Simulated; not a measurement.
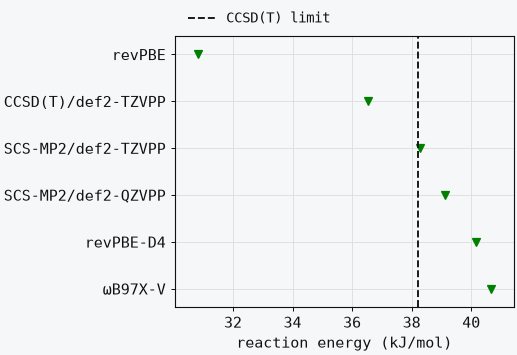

Electronic reaction energy of CH₆BFSi (BC(F)[SiH3]) + CH₄AlN ([CH2]1[NH][AlH]1) → CH₅AlBN ([BH2][Al]1[CH2][NH]1) + CH₅FSi (FC[SiH3]) (SMILES in brackets) at several levels (functionals in def2-TZVPP unless a basis is named), isolated molecules at PBE0-D4 triple-zeta geometries, minima by their frequencies, no zero-point or thermal terms. The line is frozen-core CCSD(T) at the basis limit (MP2 extrapolated from triple and quadruple zeta, plus CCSD(T) less MP2 in a smaller set). No dispersion term is added to revPBE. The distance of CCSD(T)/def2-TZVPP, SCS-MP2/def2-TZVPP and SCS-MP2/def2-QZVPP to the limit includes basis error.

Which level comes closest to the line (CCSD(T) limit), and which misses most?

Answer. Closest SCS-MP2/def2-TZVPP (38.3 kJ/mol), against 38.2 kJ/mol; farthest revPBE (30.8 kJ/mol).

What do zero-point energy and temperature add?

Answer. Zero-point change 5.7 kJ/mol; at 298.15 K and 1 bar the CCSD(T) limit plus thermal terms gives an enthalpy of reaction of 46.1 and a free energy of 39.2 kJ/mol (harmonic PBE0-D4 modes, ideal gas).
